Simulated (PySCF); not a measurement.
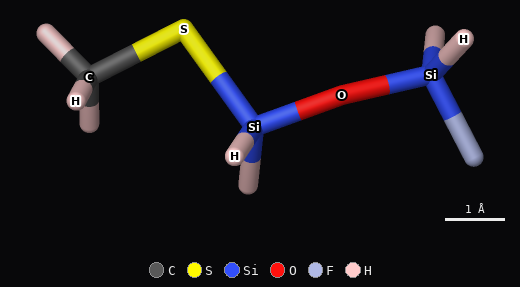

*The structure as given in the input (stick view, seen at a tilt).*

Bond lengths as drawn: C–H 1.08 to 1.09 Å, C–S 1.82 Å, F–Si 1.60 Å, H–Si 1.45 to 1.46 Å, O–Si 1.61 Å and S–Si 2.13 Å.

## CH7FOSSi2: NMR shielding calculation

The run: NMR shielding calculation of CH7FOSSi2, SMILES CS[SiH2]O[SiH2]F. Method and program: GIAO PBE0/pcSseg-1 NMR shielding, non-relativistic, gas phase (PySCF 2.14.0).

The geometry comes from this level: GFN2-xTB. Figures and captions count atoms from 1; the log counts them from 0 in places.

The program's output
```
coarse grid: 12472 points
cycle   1  E = -1193.8653574743  dE =  5.385e-01  |g| = 8.875e-01  |ddm| = 3.305e+00
cycle   2  E = -1193.6864770157  dE =  1.789e-01  |g| = 1.353e+00  |ddm| = 1.608e+00
cycle   3  E = -1193.9984690357  dE = -3.120e-01  |g| = 9.490e-02  |ddm| = 1.038e+00
cycle   4  E = -1193.9999358817  dE = -1.467e-03  |g| = 5.284e-02  |ddm| = 1.338e-01
cycle   5  E = -1194.0004318648  dE = -4.960e-04  |g| = 1.111e-02  |ddm| = 4.452e-02
cycle   6  E = -1194.0004510188  dE = -1.915e-05  |g| = 2.962e-03  |ddm| = 1.153e-02
cycle   7  E = -1194.0004526265  dE = -1.608e-06  |g| = 6.011e-04  |ddm| = 3.680e-03
final grid: 107224 points
cycle   8  E = -1194.0519761264  dE = -1.901e-05  |g| = 8.802e-03  |ddm| = 1.796e-02
cycle   9  E = -1194.0519592133  dE =  1.691e-05  |g| = 1.269e-02  |ddm| = 1.445e-02
cycle  10  E = -1194.0519911069  dE = -3.189e-05  |g| = 9.836e-04  |ddm| = 9.127e-03
cycle  11  E = -1194.0519912851  dE = -1.782e-07  |g| = 2.043e-04  |ddm| = 8.911e-04
cycle  12  E = -1194.0519912951  dE = -9.938e-09  |g| = 5.190e-05  |ddm| = 2.450e-04
cycle  13  E = -1194.0519912957  dE = -6.205e-10  |g| = 1.376e-05  |ddm| = 5.799e-05
```

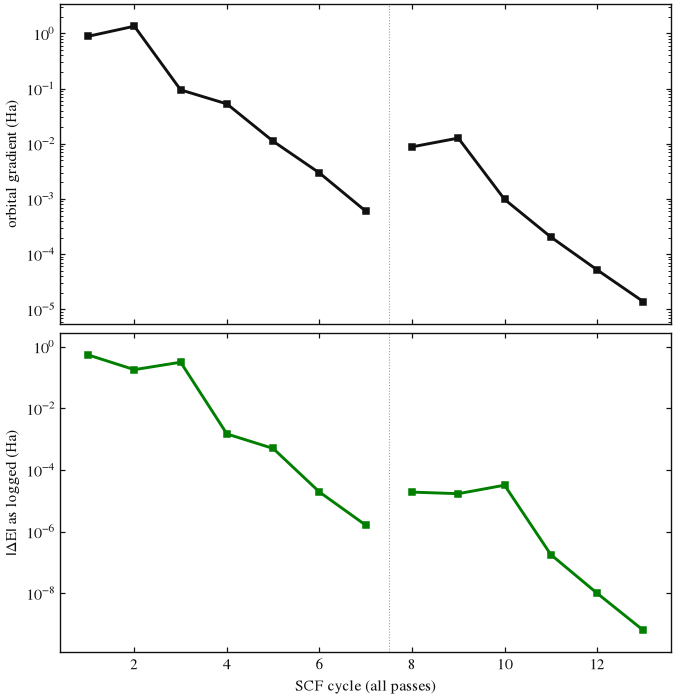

*Convergence of the self-consistent field: orbital gradient and size of the energy change against the SCF cycle. The dotted line marks the change from a coarse to the final integration grid.*

The first 7 cycles use a coarse grid, the final grid takes over at cycle 8, and the field converges after 13 cycles in all.

```
converged SCF energy = -1194.0519912957

GIAO shielding tensors (ppm)
atom      isotropic    diamagn.    paramagn.     s11        s22        s33       span
  0 C      178.557     251.349     -72.791    167.814    173.964    193.895     26.081
  1 S      702.495    1060.018    -357.523    590.768    635.678    881.039    290.272
  2 Si     366.448     880.033    -513.585    342.476    350.238    406.629     64.153
  3 O      273.574     396.762    -123.188    221.243    244.436    355.043    133.800
  4 Si     380.288     878.770    -498.482    362.631    379.627    398.605     35.973
  5 F      335.464     467.873    -132.409    249.218    356.317    400.858    151.640
  6 H       29.698      28.436       1.261     24.114     26.898     38.081     13.966
  7 H       29.940      30.215      -0.275     23.973     27.943     37.903     13.930
  8 H       29.912      30.031      -0.120     23.902     27.814     38.018     14.116
  9 H       26.124      30.302      -4.178     22.171     25.111     31.090      8.918
 10 H       26.033      30.646      -4.613     22.233     25.218     30.647      8.413
 11 H       26.723      29.315      -2.592     22.880     25.244     32.046      9.166
 12 H       26.812      28.573      -1.761     22.970     24.796     32.669      9.699
```

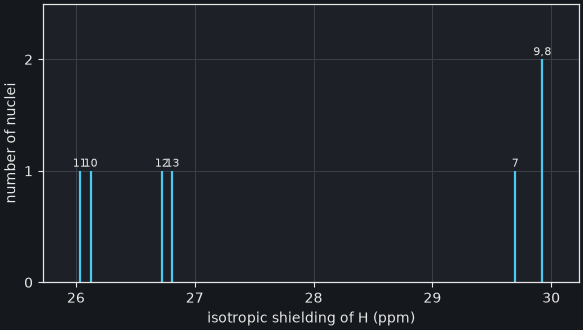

*Isotropic shieldings of the hydrogen nuclei in this fixed geometry, labelled by atom number; shielding grows to the right, so chemical shift grows to the left.*

The least shielded is H11 (26.0 ppm), the most shielded H8 (29.9 ppm).

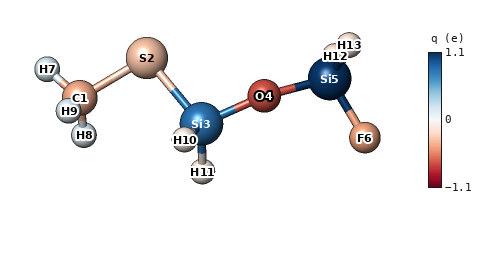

*Mulliken charges, as the colour of each atom (ball-and-stick view, seen at a tilt; atoms are numbered from 1 in the order of the input; Mulliken charges depend strongly on the basis).*

By element: C −0.41, S −0.32, Si +0.81 to +1.07, O −0.69, F −0.43 and H −0.15 to +0.17 e.

This output came from the following input.

Input file
```
{"job": {"xc": "PBE0", "basis": "pcSseg-1", "kind": "nmr", "pop": true}, "charge": 0, "multiplicity": 1}
C     -2.933992     0.442479    -0.217243
S     -1.408674     1.231950     0.391963
Si    -0.025053    -0.313468    -0.106618
O      1.417758     0.191138     0.400334
Si     2.900311     0.815131     0.406839
F      3.779023    -0.150367    -0.526520
H     -3.744255     1.142143    -0.044977
H     -2.841362     0.236228    -1.278336
H     -3.114437    -0.476035     0.331408
H     -0.315266    -1.520588     0.655350
H     -0.018771    -0.504335    -1.551726
H      2.907907     2.111705    -0.237966
H      3.392423     0.668933     1.759764
```

The first line tells a small driver script what to run in PySCF; the rest is the geometry in Å.

Command:
```bash
OMP_NUM_THREADS=1 python <driver script> task.json out
```

Results in brief

```json
{"quantity": "outcome", "value": "converged"}
{"quantity": "total energy", "value": "−1194.051991 hartree"}
{"quantity": "HOMO", "value": "−6.96 eV"}
{"quantity": "LUMO", "value": "−0.16 eV"}
{"quantity": "dipole moment", "value": "1.52 D"}
{"quantity": "isotropic shielding, C", "value": "178.6 ppm"}
{"quantity": "isotropic shielding, S", "value": "702.5 ppm"}
{"quantity": "isotropic shielding, Si", "value": "366.4 to 380.3 ppm"}
{"quantity": "isotropic shielding, O", "value": "273.6 ppm"}
{"quantity": "isotropic shielding, F", "value": "335.5 ppm"}
{"quantity": "hardware", "value": "1 CPU thread, shared host"}
{"quantity": "wall time", "value": "19 s"}
{"quantity": "peak memory", "value": "0.8 GiB"}
```

Hardware: one thread of Intel Xeon at 2.8 GHz. The machine was shared with other jobs.
